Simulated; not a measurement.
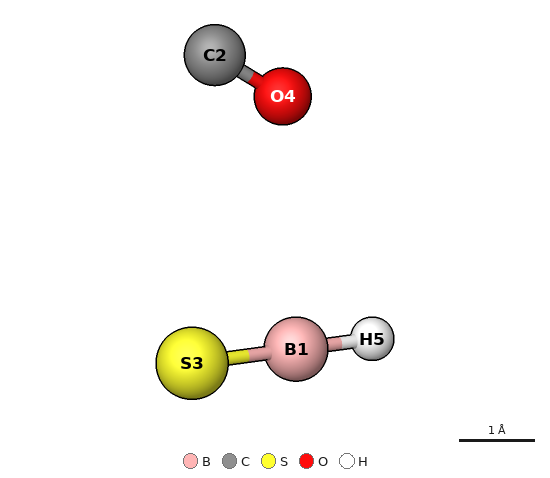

The geometry was computed by an optimisation with PBE0-D4/def2-TZVP. No frequency run is at hand to confirm it as a minimum.

Give the bond lengths.

| bond | length (Å) |
| --- | --- |
| B1–S3 | 1.598 |
| B1–H5 | 1.175 |
| C2–O4 | 1.124 |

Time and hardware: the PBE0-D4/def2-TZVP run behind this (5 atoms in its input) took 37 s of wall time on 2 threads of Arm Neoverse V2. The host was shared with other jobs. The program was a development build.
